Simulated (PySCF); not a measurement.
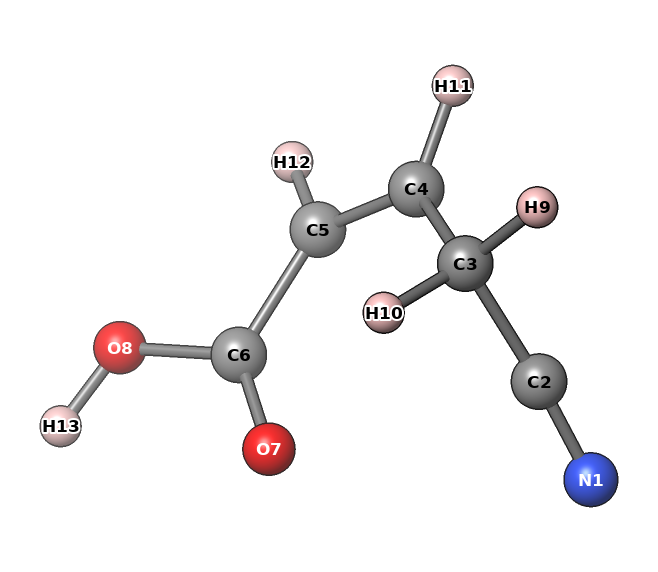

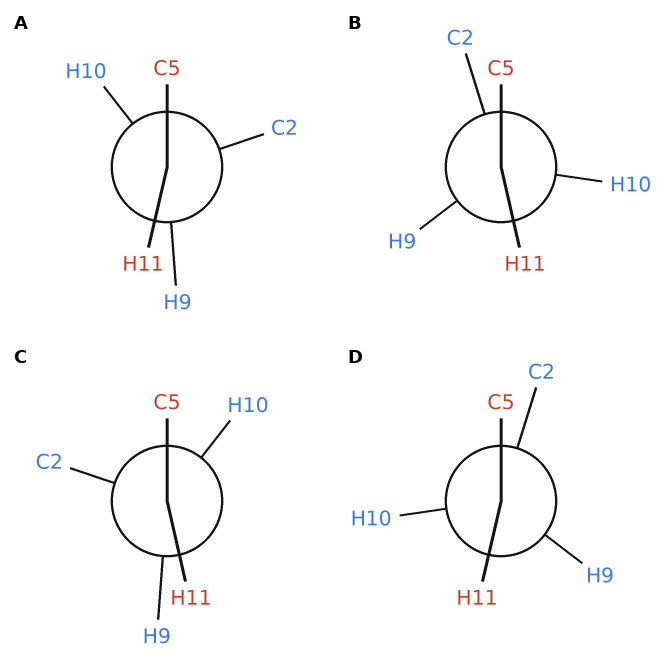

Atoms fade into the background with distance from the viewer. Bonds that would overlap in a projection are set slightly apart. Geometry: a frame of a GFN2-xTB molecular-dynamics simulation, not a minimum.

### Which Newman projection shows the view along C4–C3, with C4 in front?

A. The torsion angle C5–C4–C3–C2 is 71°, synclinal (gauche).

Run time: the PBE0/pcSseg-1 NMR shielding run behind this (13 atoms in its input) took 13 s (wall time) on one thread of AMD EPYC 7R13, with a peak memory of 0.82 GiB. The host was shared, so the time is rough.
